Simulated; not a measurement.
**TiCl2O: single-point calculation**

- system: TiCl2O, SMILES [O]=[Ti]([Cl])[Cl]
- method: RKS B3LYP-d3bjatm/LANL2DZ

The geometry comes from this level: PBE0-D4/def2-TZVP.

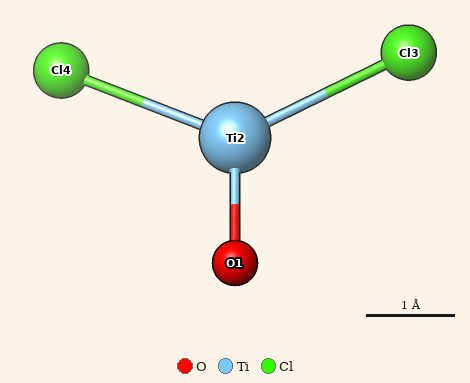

**Figure 1.** The structure as given in the input (ball-and-stick view, seen at a tilt; atoms are numbered from 1 in the order of the input). Sticks mark near contacts. Bond lengths as drawn: Cl–Ti 2.22 Å and O–Ti 1.58 Å.

The input:
```yaml
crystal:
  periodic: [false, false, false]
  atoms:
    - {symbol: O, position_ang: [0.350595, 1.058056, 1.239880]}
    - {symbol: Ti, position_ang: [0.018582, 0.054934, 0.063702]}
    - {symbol: Cl, position_ang: [1.131105, -1.864213, 0.092126]}
    - {symbol: Cl, position_ang: [-1.500282, 0.751223, -1.395707]}
basis:
  gaussian: {orbitals: LANL2DZ, nuclear_model: gaussian}
hamiltonian: {xc: {name: B3LYP}, dispersion: d3bjatm}
scf: {lower_state_search: light}
output: {forces: true}
```

Run on 4 threads of AMD EPYC, 31 GiB of memory available, shared host.

Command:
```bash
dft run in.yaml --threads 4 --pin off --events-out ev --progress --plain --max-ram 10444MiB
```

Log:
```
Error: [file] can't be read: No such file or directory (os error 2)
```

Outcome:

| quantity | value |
| --- | --- |
| outcome | refused by the program |

What went wrong:

The input was spoiled on purpose: basis. The program refused the input: “[file] can't be read: No such file or directory (os error 2)”

Timing: the run behind this (4 atoms in its input) lasted 0.05 s of wall time on 4 threads of AMD EPYC 9R45. The machine was shared, so the time is rough. The program was a development build.
